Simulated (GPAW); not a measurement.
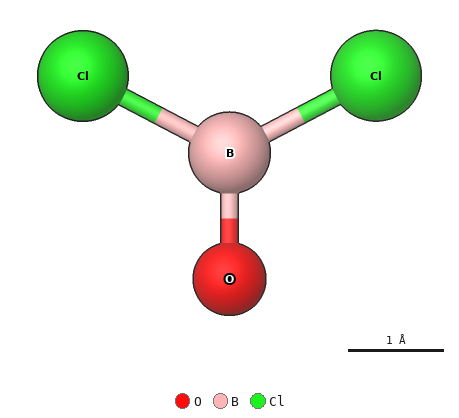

The input geometry (ball-and-stick view, seen on its broad side).

## BCl2O: spin states calculation

- system: BCl2O, multiplicity 2, SMILES [O]B(Cl)Cl
- method: PBE/real-space grid, UKS, scalar-relativistic datasets (GPAW 26.7.0)

The geometry comes from this level: PBE0-D4/def2-TZVP.

### Input (gs.py)
```python
from ase.io import read
from gpaw import GPAW

# Set up the molecule
system = read("gs.sdf")
system.center(vacuum=4.5)

energies = {}
for name, charge, unpaired in [("doublet", 0, 1), ("quartet", 0, 3)]:
    system.set_initial_magnetic_moments([unpaired / len(system)] * len(system))
    calc = GPAW(mode="fd",
                h=0.22,
                xc="PBE",
                charge=charge,
                occupations={"name": "fermi-dirac", "width": 0.0, "fixmagmom": unpaired > 0},
                maxiter=150,
                symmetry="off",
                txt="-")
    system.calc = calc
    energies[name] = system.get_potential_energy()
    print(f'{name:10} {energies[name]:12.5f} eV')

lowest = min(energies, key=energies.get)
for name, e in energies.items():
    print(f'{name:10} {e - energies[lowest]:8.3f} eV above the lowest')
```

### File gs.sdf
```

     RDKit          3D

  4  3  0  0  0  0  0  0  0  0999 V2000
    0.1593   -1.1731   -0.7801 O   0  0  0  0  0  1  0  0  0  0  0  0
    0.0215   -0.0757   -0.0457 B   0  0  0  0  0  0  0  0  0  0  0  0
   -1.5142    0.1878    0.7378 Cl  0  0  0  0  0  0  0  0  0  0  0  0
    1.3889    1.0009    0.0677 Cl  0  0  0  0  0  0  0  0  0  0  0  0
  2  1  1  0
  3  2  1  0
  4  2  1  0
M  RAD  1   1   2
M  END
$$$$
```

Run as:
```bash
python gs.py
```

### What the program printed
```
__  _  _
 | _ |_)|_||  |
 |__||  | ||/\| - 26.7.0

units:  Angstrom and eV
cores:  1
OpenMP: False

Versions:
  Python: 3.12.14
  ASE:    3.29.0
  Numpy:  2.5.5
  Scipy:  1.18.1
  Libxc:  7.0.0

        _gpaw.cpython-312-x86_64-linux-gnu.so

Input parameters:
  mode=FD(),
  charge=0.0,
  h=0.22,
  maxiter=150,
  occupations=Occupations(name='fermi-dirac', width=0.0, fixmagmom=True),
  symmetry=Symmetry(point_group=False, time_reversal=False),
  xc=XC(name='PBE')

Diagonalizing LCAO Hamiltonian
Converting LCAO to fd mode
        .----------------------------.
       /|                            |
      / |                            |
     /  |                            |
    /   |                            |
   /    |                            |
  /     |                            |
 *      |                            |
 |      |                            |
 |      |       Cl     Cl            |
 |      |          B                 |
 |      |                            |
 |      |          O                 |
 |      .----------------------------.
 |     /                            /
 |    /                            /
 |   /                            /
 |  /                            /
 | /                            /
 |/                            /
 *----------------------------*

Atoms  # Å, Bohr magnetons
|   | symbol |        x |        y |        z |    initial magnetic moments |
|---|--------|----------|----------|----------|-----------------------------|
| 0 |      O | 6.173500 | 4.500000 | 4.500000 | ( 0.0000,  0.0000,  0.2500) |
| 1 |      B | 6.035700 | 5.597400 | 5.234400 | ( 0.0000,  0.0000,  0.2500) |
| 2 |     Cl | 4.500000 | 5.860900 | 6.017900 | ( 0.0000,  0.0000,  0.2500) |
| 3 |     Cl | 7.403100 | 6.674000 | 5.347800 | ( 0.0000,  0.0000,  0.2500) |

Unit cell  # Å
| periodic |         x |         y |         z |   lengths |    angles |
|----------|-----------|-----------|-----------|-----------|-----------|
|       no | 11.903100 |  0.000000 |  0.000000 | 11.903100 | 90.000000 |
|       no |  0.000000 | 11.174000 |  0.000000 | 11.174000 | 90.000000 |
|       no |  0.000000 |  0.000000 | 10.517900 | 10.517900 | 90.000000 |

Number of symmetries: 1
Symmetry operations  # r_c * U_cc + t_c -> r_c
|   | kind |            matrix            |
|---|------|------------------------------|
| 0 |  E   |  1, 0, 0,  0, 1, 0,  0, 0, 1 |

BZ-sampling:
  Number of BZ points: 1
  Number of IBZ points: 1

  Monkhorst-Pack size: [1, 1, 1]
  Monkhorst-Pack shift: [0, 0, 0]

K-points  # in reciprocal-cell coordinates
|   |                                coordinates |     weight |
|---|--------------------------------------------|------------|
| 0 | (  0.00000000,   0.00000000,   0.00000000) | 1.00000000 |

Uniform wave function grid shape: (np.int64(55), np.int64(51), np.int64(47))
Spin-components: 2 (collinear spins)
Bands:           16
Projectors:      20
Spin-degeneracy: 1
Datatype:        float64

  Storage: CPU
  Wave functions: 33_749_760 bytes (33_749_760 per core)

Parallelization:
  kpt:    1
  domain: 1
  band:   1

Density:
  Valence electrons: 23.0
  Components: 2
  Grid points: [56 52 48]
  Charge: 0.0  # |e|

Potential:
  Grid points: [56 52 48]

species:
  O:
    name:    Oxygen
    Z:       8.0
    valence: 6
    core:    2
    charge:  0.0  # [|e|]
    file:    O.PBE.gz
    compensation charges:
      type: gauss
      rc: 0.21  # [Å]
      lmax: 2
    cutoffs:
      filter: 1.17  # [Å]
      core: 0.83  # [Å]
    projectors
    | kind |    occ | energy [eV] | rcut [Å] |
    |------|--------|-------------|----------|
    |   2s |  2.000 |     -23.961 |    0.688 |
    |   2p |  4.000 |      -9.029 |    0.598 |
    |    s |        |       3.251 |    0.688 |
    |    p |        |      18.182 |    0.598 |
    |    d |        |       0.000 |    0.619 |

    Using partial waves for O as LCAO basis

  B:
    name:    Boron
    Z:       5.0
    valence: 3
    core:    2
    charge:  0.0  # [|e|]
    file:    B.PBE.gz
    compensation charges:
      type: gauss
      rc: 0.20  # [Å]
      lmax: 2
    cutoffs:
      filter: 1.14  # [Å]
      core: 1.38  # [Å]
    projectors
    | kind |    occ | energy [eV] | rcut [Å] |
    |------|--------|-------------|----------|
    |   2s |  2.000 |      -9.443 |    0.635 |
    |   2p |  1.000 |      -3.606 |    0.635 |
    |    s |        |      17.768 |    0.635 |
    |    p |        |      23.605 |    0.635 |
    |    d |        |       0.000 |    0.635 |

    Using partial waves for B as LCAO basis

  Cl:
    name:    Chlorine
    Z:       17.0
    valence: 7
    core:    10
    charge:  0.0  # [|e|]
    file:    Cl.PBE.gz
    compensation charges:
      type: gauss
      rc: 0.25  # [Å]
      lmax: 2
    cutoffs:
      filter: 1.40  # [Å]
      core: 1.49  # [Å]
    projectors
    | kind |    occ | energy [eV] | rcut [Å] |
    |------|--------|-------------|----------|
    |   3s |  2.000 |     -20.689 |    0.794 |
    |   3p |  5.000 |      -8.594 |    0.794 |
    |    s |        |       6.523 |    0.794 |
    |    p |        |      18.617 |    0.794 |
    |    d |        |       0.000 |    0.794 |

    Using partial waves for Cl as LCAO basis

Reference energy: -27820.240660  # eV

eigensolver:
  PPCG
  Converge bands: occupied
  niter=2

density mixing:
  MSR1-Mixer
  Pratt-step length: 0.05
  Maximum mixing coefficient: 0.75
  Old densities: 10
  SVD Regularization: 0.005
  Good broyden scale: 1.0
  Trust region scale: 1.0
  Backstep threshold: 4.0
  History deletion threshold: 6.0
  Fourier metric: weight=20.0, sigma=0.015

occupation numbers:
  Fixed magnetic moment: 1.000
  # Zero width

FastPoissonSolver using
    Stencil: 6*3+1=19 point O(h^6) finite-difference Laplacian
    FFT axes: []
    FST axes: [np.int64(2), np.int64(1), np.int64(0)]

xc functional:
  name: PBE with 2 nearest neighbor stencil
interpolation: tri-quintic # 5. degree polynomial

Initialization done in: 1.232 s

convergence criteria:
- Maximum [total energy] change in last 3 cyles: 0.0005 eV / valence electron
- Maximum integral of absolute [dens]ity change: 0.0001 electrons / valence electron
- Maximum integral of absolute [eigenst]ate change: 4e-08 eV^2 / valence electron
maximum number of iterations: 150

SCF iterations
|iter     |     time |      energy | eigst |  dens |  magmom |
|---------|----------|-------------|-------|-------|---------|
|iter:   1| 00:00:02 |  -20.552418 | +0.82 |       |  +0.9959|
|iter:   2| 00:00:03 |  -19.720416 | -0.17 | -0.78 |  +0.9961|
|iter:   3| 00:00:05 |  -19.022086 | -0.13 | -0.85 |  +0.9974|
|iter:   4| 00:00:06 |  -18.824761 | -0.54 | -0.96 |  +0.9980|
|iter:   5| 00:00:07 |  -18.929117 | -0.81 | -1.16 |  +0.9994|
|iter:   6| 00:00:08 |  -18.941390 | -1.30 | -1.58 |  +0.9998|
|iter:   7| 00:00:10 |  -18.948902 | -2.08 | -1.81 |  +1.0000|
|iter:   8| 00:00:11 |  -18.949627c| -2.21 | -2.22 |  +1.0000|
|iter:   9| 00:00:12 |  -18.949780c| -3.26 | -2.80 |  +1.0000|
|iter:  10| 00:00:14 |  -18.949801c| -3.93 | -3.20 |  +1.0000|
|iter:  11| 00:00:15 |  -18.949805c| -4.52 | -3.53 |  +1.0000|
|iter:  12| 00:00:16 |  -18.949806c| -5.19 | -3.97 |  +1.0000|
|iter:  13| 00:00:18 |  -18.949807c| -5.92 | -4.36c|  +1.0000|
|iter:  14| 00:00:19 |  -18.949807c| -6.38 | -4.58c|  +1.0000|
|iter:  15| 00:00:20 |  -18.949807c| -7.06 | -5.10c|  +1.0000|
|iter:  16| 00:00:21 |  -18.949807c| -7.54c| -5.41c|  +1.0000|

Converged in 16 steps
SCF loop duration: 20.347 s (1.272 s/step)
Energy contributions relative to reference atoms: (reference = -27820.240660)

Energy contributions:
  Kinetic:          23.700954
  Coulomb:         -26.179834
  Zero:              1.386330
  External:          0.000000
  Xc:              -17.857257
  Entropy:           0.000000
  Spinorbit:         0.000000
  ----------------------------
  Free energy:     -18.949807
  Extrapolated:    -18.949807

dipole moment: (-0.026832, 0.213624, 0.143248)  # |e|*Ang

Total magnetic moment: (0.000000, 0.000000, 1.000000)

Local magnetic moments
|        x |        y |         z |
|----------|----------|-----------|
| 0.000000 | 0.000000 |  0.449064 |  # O    0
| 0.000000 | 0.000000 | -0.013290 |  # B    1
| 0.000000 | 0.000000 |  0.065306 |  # Cl   2
| 0.000000 | 0.000000 |  0.065299 |  # Cl   3

Fermi levels: -4.296, -7.614
Eigenvalues  # (at kpt = [0.000, 0.000, 0.000])
| band index |      eig [eV] | occ [0-1] |      eig [eV] | occ [0-1] |
|------------|---------------|-----------|---------------|-----------|
|          0 |       -25.949 |     1.000 |       -24.870 |     1.000 |
|        ... |               |           |               |           |
|          4 |       -12.184 |     1.000 |       -11.642 |     1.000 |
|          5 |       -11.242 |     1.000 |       -10.866 |     1.000 |
|          6 |       -10.568 |     1.000 |       -10.404 |     1.000 |
|          7 |        -9.405 |     1.000 |        -8.749 |     1.000 |
|          8 |        -9.026 |     1.000 |        -8.710 |     1.000 |
|          9 |        -8.763 |     1.000 |        -8.560 |     1.000 |
|         10 |        -8.609 |     1.000 |        -8.279 |     1.000 |
|         11 |        -8.320 |     1.000 |        -6.949 |     0.000 |
|         12 |        -1.642 |     0.000 |        -1.599 |     0.000 |
|         13 |        -0.601 |     0.000 |        -0.567 |     0.000 |
|         14 |         0.260 |     0.000 |         0.299 |     0.000 |
|         15 |         0.667 |     0.000 |         0.724 |     0.000 |

Gap: 5.307 eV
Transition (v -> c):
  (s=1, k=0, n=11, [0.00, 0.00, 0.00]) -> (s=0, k=0, n=12, [0.00, 0.00, 0.00])
No difference between direct/indirect transitions
vacuum-level: 0.000  # V
doublet       -18.94981 eV
  __  _  _
 | _ |_)|_||  |
 |__||  | ||/\| - 26.7.0

units:  Angstrom and eV
cores:  1
OpenMP: False

Versions:
  Python: 3.12.14
  ASE:    3.29.0
  Numpy:  2.5.5
  Scipy:  1.18.1
  Libxc:  7.0.0

        _gpaw.cpython-312-x86_64-linux-gnu.so

Input parameters:
  mode=FD(),
  charge=0.0,
  h=0.22,
  maxiter=150,
  occupations=Occupations(name='fermi-dirac', width=0.0, fixmagmom=True),
  symmetry=Symmetry(point_group=False, time_reversal=False),
  xc=XC(name='PBE')

Diagonalizing LCAO Hamiltonian
Converting LCAO to fd mode
        .----------------------------.
       /|                            |
      / |                            |
     /  |                            |
    /   |                            |
   /    |                            |
  /     |                            |
 *      |                            |
 |      |                            |
 |      |       Cl     Cl            |
 |      |          B                 |
 |      |                            |
 |      |          O                 |
 |      .----------------------------.
 |     /                            /
 |    /                            /
 |   /                            /
 |  /                            /
 | /                            /
 |/                            /
 *----------------------------*

Atoms  # Å, Bohr magnetons
|   | symbol |        x |        y |        z |    initial magnetic moments |
|---|--------|----------|----------|----------|-----------------------------|
| 0 |      O | 6.173500 | 4.500000 | 4.500000 | ( 0.0000,  0.0000,  0.7500) |
| 1 |      B | 6.035700 | 5.597400 | 5.234400 | ( 0.0000,  0.0000,  0.7500) |
| 2 |     Cl | 4.500000 | 5.860900 | 6.017900 | ( 0.0000,  0.0000,  0.7500) |
| 3 |     Cl | 7.403100 | 6.674000 | 5.347800 | ( 0.0000,  0.0000,  0.7500) |

Unit cell  # Å
| periodic |         x |         y |         z |   lengths |    angles |
|----------|-----------|-----------|-----------|-----------|-----------|
|       no | 11.903100 |  0.000000 |  0.000000 | 11.903100 | 90.000000 |
|       no |  0.000000 | 11.174000 |  0.000000 | 11.174000 | 90.000000 |
|       no |  0.000000 |  0.000000 | 10.517900 | 10.517900 | 90.000000 |

Number of symmetries: 1
Symmetry operations  # r_c * U_cc + t_c -> r_c
|   | kind |            matrix            |
|---|------|------------------------------|
| 0 |  E   |  1, 0, 0,  0, 1, 0,  0, 0, 1 |

BZ-sampling:
  Number of BZ points: 1
  Number of IBZ points: 1

  Monkhorst-Pack size: [1, 1, 1]
  Monkhorst-Pack shift: [0, 0, 0]

K-points  # in reciprocal-cell coordinates
|   |                                coordinates |     weight |
|---|--------------------------------------------|------------|
| 0 | (  0.00000000,   0.00000000,   0.00000000) | 1.00000000 |

Uniform wave function grid shape: (np.int64(55), np.int64(51), np.int64(47))
Spin-components: 2 (collinear spins)
Bands:           16
Projectors:      20
Spin-degeneracy: 1
Datatype:        float64

  Storage: CPU
  Wave functions: 33_749_760 bytes (33_749_760 per core)

Parallelization:
  kpt:    1
  domain: 1
  band:   1

Density:
  Valence electrons: 23.0
  Components: 2
  Grid points: [56 52 48]
  Charge: 0.0  # |e|

Potential:
  Grid points: [56 52 48]

species:
  O:
    name:    Oxygen
    Z:       8.0
    valence: 6
    core:    2
    charge:  0.0  # [|e|]
    file:    O.PBE.gz
    compensation charges:
      type: gauss
      rc: 0.21  # [Å]
      lmax: 2
    cutoffs:
      filter: 1.17  # [Å]
      core: 0.83  # [Å]
    projectors
    | kind |    occ | energy [eV] | rcut [Å] |
    |------|--------|-------------|----------|
    |   2s |  2.000 |     -23.961 |    0.688 |
    |   2p |  4.000 |      -9.029 |    0.598 |
    |    s |        |       3.251 |    0.688 |
    |    p |        |      18.182 |    0.598 |
    |    d |        |       0.000 |    0.619 |

    Using partial waves for O as LCAO basis

  B:
    name:    Boron
    Z:       5.0
    valence: 3
    core:    2
    charge:  0.0  # [|e|]
    file:    B.PBE.gz
    compensation charges:
      type: gauss
      rc: 0.20  # [Å]
      lmax: 2
    cutoffs:
      filter: 1.14  # [Å]
      core: 1.38  # [Å]
    projectors
    | kind |    occ | energy [eV] | rcut [Å] |
    |------|--------|-------------|----------|
    |   2s |  2.000 |      -9.443 |    0.635 |
    |   2p |  1.000 |      -3.606 |    0.635 |
    |    s |        |      17.768 |    0.635 |
    |    p |        |      23.605 |    0.635 |
    |    d |        |       0.000 |    0.635 |

    Using partial waves for B as LCAO basis

  Cl:
    name:    Chlorine
    Z:       17.0
    valence: 7
    core:    10
    charge:  0.0  # [|e|]
    file:    Cl.PBE.gz
    compensation charges:
      type: gauss
      rc: 0.25  # [Å]
      lmax: 2
    cutoffs:
      filter: 1.40  # [Å]
      core: 1.49  # [Å]
    projectors
    | kind |    occ | energy [eV] | rcut [Å] |
    |------|--------|-------------|----------|
    |   3s |  2.000 |     -20.689 |    0.794 |
    |   3p |  5.000 |      -8.594 |    0.794 |
    |    s |        |       6.523 |    0.794 |
    |    p |        |      18.617 |    0.794 |
    |    d |        |       0.000 |    0.794 |

    Using partial waves for Cl as LCAO basis

Reference energy: -27820.240660  # eV

eigensolver:
  PPCG
  Converge bands: occupied
  niter=2

density mixing:
  MSR1-Mixer
  Pratt-step length: 0.05
  Maximum mixing coefficient: 0.75
  Old densities: 10
  SVD Regularization: 0.005
  Good broyden scale: 1.0
  Trust region scale: 1.0
  Backstep threshold: 4.0
  History deletion threshold: 6.0
  Fourier metric: weight=20.0, sigma=0.015

occupation numbers:
  Fixed magnetic moment: 3.000
  # Zero width

FastPoissonSolver using
    Stencil: 6*3+1=19 point O(h^6) finite-difference Laplacian
    FFT axes: []
    FST axes: [np.int64(2), np.int64(1), np.int64(0)]

xc functional:
  name: PBE with 2 nearest neighbor stencil
interpolation: tri-quintic # 5. degree polynomial

Initialization done in: 1.275 s

convergence criteria:
- Maximum [total energy] change in last 3 cyles: 0.0005 eV / valence electron
- Maximum integral of absolute [dens]ity change: 0.0001 electrons / valence electron
- Maximum integral of absolute [eigenst]ate change: 4e-08 eV^2 / valence electron
maximum number of iterations: 150

SCF iterations
|iter     |     time |      energy | eigst |  dens |  magmom |
|---------|----------|-------------|-------|-------|---------|
|iter:   1| 00:00:24 |  -14.474928 | +0.88 |       |  +2.9876|
|iter:   2| 00:00:25 |  -13.148551 | +0.00 | -0.63 |  +2.9882|
|iter:   3| 00:00:26 |  -13.682766 | +0.29 | -0.72 |  +2.9918|
|iter:   4| 00:00:27 |  -12.561370 | -0.16 | -0.69 |  +2.9929|
|iter:   5| 00:00:28 |  -13.366850 | -0.14 | -0.93 |  +2.9968|
|iter:   6| 00:00:30 |  -12.656028 | -0.43 | -0.76 |  +2.9981|
|iter:   7| 00:00:31 |  -12.754254 | -1.19 | -1.30 |  +2.9998|
|iter:   8| 00:00:32 |  -12.704198 | -1.60 | -1.32 |  +3.0001|
|iter:   9| 00:00:34 |  -12.686959 | -2.17 | -1.53 |  +3.0001|
|iter:  10| 00:00:35 |  -12.684123 | -2.06 | -1.81 |  +3.0001|
|iter:  11| 00:00:36 |  -12.684600c| -2.88 | -2.34 |  +3.0000|
|iter:  12| 00:00:38 |  -12.684561c| -3.35 | -2.51 |  +3.0000|
|iter:  13| 00:00:39 |  -12.684572c| -3.88 | -2.82 |  +3.0000|
|iter:  14| 00:00:40 |  -12.684573c| -4.40 | -3.12 |  +3.0000|
|iter:  15| 00:00:42 |  -12.684576c| -4.98 | -3.77 |  +3.0000|
|iter:  16| 00:00:43 |  -12.684576c| -5.47 | -4.03c|  +3.0000|
|iter:  17| 00:00:44 |  -12.684576c| -5.85 | -4.32c|  +3.0000|
|iter:  18| 00:00:46 |  -12.684577c| -6.22 | -4.71c|  +3.0000|
|iter:  19| 00:00:47 |  -12.684577c| -6.64 | -5.20c|  +3.0000|
|iter:  20| 00:00:48 |  -12.684577c| -6.94 | -5.28c|  +3.0000|
|iter:  21| 00:00:49 |  -12.684577c| -7.29 | -5.59c|  +3.0000|
|iter:  22| 00:00:50 |  -12.684577c| -7.60c| -5.83c|  +3.0000|

Converged in 22 steps
SCF loop duration: 27.267 s (1.239 s/step)
Energy contributions relative to reference atoms: (reference = -27820.240660)

Energy contributions:
  Kinetic:          25.915982
  Coulomb:         -22.689242
  Zero:              1.375698
  External:          0.000000
  Xc:              -17.287014
  Entropy:           0.000000
  Spinorbit:         0.000000
  ----------------------------
  Free energy:     -12.684577
  Extrapolated:    -12.684577

dipole moment: (-0.011204, 0.088779, 0.059765)  # |e|*Ang

Total magnetic moment: (0.000000, 0.000000, 3.000000)

Local magnetic moments
|        x |        y |        z |
|----------|----------|----------|
| 0.000000 | 0.000000 | 0.766000 |  # O    0
| 0.000000 | 0.000000 | 0.152817 |  # B    1
| 0.000000 | 0.000000 | 0.214208 |  # Cl   2
| 0.000000 | 0.000000 | 0.214314 |  # Cl   3

Fermi levels: -1.412, -8.267
Eigenvalues  # (at kpt = [0.000, 0.000, 0.000])
| band index |      eig [eV] | occ [0-1] |      eig [eV] | occ [0-1] |
|------------|---------------|-----------|---------------|-----------|
|          0 |       -27.059 |     1.000 |       -25.155 |     1.000 |
|        ... |               |           |               |           |
|          4 |       -12.372 |     1.000 |       -11.424 |     1.000 |
|          5 |       -11.789 |     1.000 |       -11.061 |     1.000 |
|          6 |       -11.683 |     1.000 |        -9.831 |     1.000 |
|          7 |        -9.742 |     1.000 |        -8.810 |     1.000 |
|          8 |        -9.554 |     1.000 |        -8.623 |     1.000 |
|          9 |        -9.336 |     1.000 |        -8.441 |     1.000 |
|         10 |        -9.085 |     1.000 |        -8.092 |     0.000 |
|         11 |        -8.640 |     1.000 |        -7.530 |     0.000 |
|         12 |        -2.086 |     1.000 |        -0.309 |     0.000 |
|         13 |        -0.738 |     0.000 |        -0.230 |     0.000 |
|         14 |         0.357 |     0.000 |         0.754 |     0.000 |
|         15 |         0.557 |     0.000 |         0.777 |     0.000 |

Gap: 1.348 eV
Transition (v -> c):
  (s=0, k=0, n=12, [0.00, 0.00, 0.00]) -> (s=0, k=0, n=13, [0.00, 0.00, 0.00])
No difference between direct/indirect transitions
vacuum-level: 0.000  # V
quartet       -12.68458 eV
doublet       0.000 eV above the lowest
quartet       6.265 eV above the lowest
```

### Key numbers

- outcome: converged
- hardware: 1 thread of Intel Xeon (Granite Rapids), 64 GiB of memory available, shared host
- wall time: 51 s
- peak memory: 0.77 GiB

### Remarks

On so coarse a grid the energy depends on the position of the molecule, which gives spurious forces.
